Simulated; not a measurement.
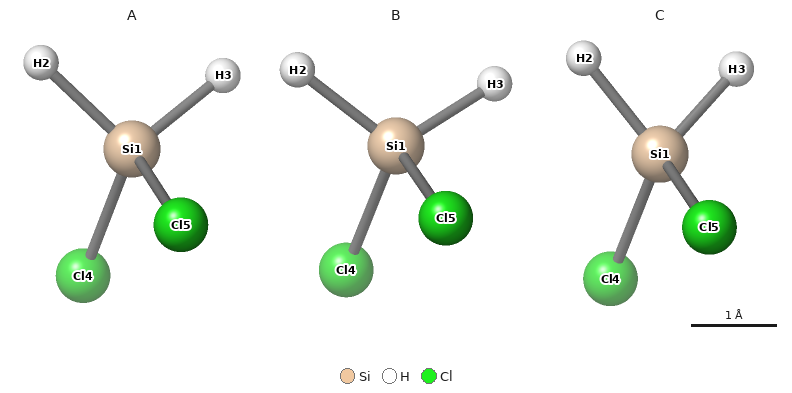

3 geometries from one relaxation of SiH2Cl2, in shuffled order. A ball-and-stick model, seen from a free direction.

The run was meant to prepare an end point of a later path (reaction) calculation, from a guessed geometry; whether the relaxed structure still is that end point isn't judged here.

The calculation used an electronic-structure code, RKS PBE/def2-SVP. Settings: no spin polarisation; force threshold 0.03 eV/Å; at most 50 steps.

Question: Put them in the order of the run, from the start to the converged end.

Answer: C, A, B. They are steps 0, 1, 4, at +53.6 kJ/mol, +8.44 kJ/mol relative to the last. The largest moves after the best rigid fit, 0.32 Å, are those of H2 and H3. Largest moves by element: H 0.32 Å, Cl 0.11 Å, Si 0.10 Å. Among the contacts that change: Si1–H2 1.454 → 1.495 Å, Si1–Cl4 2.067 → 2.071 Å. Bond angles that change, for instance: H2–Si1–H3 82.8° → 112.3°, H2–Si1–Cl4 115.6° → 108.5°. The energy falls by 53.6 kJ/mol in 4 geometry steps. The largest force component goes from 1.6 to 0.0059 eV/Å. The run took 7.9 s on 1 thread of Arm Neoverse V1, on a shared host, peak memory 0.11 GiB.
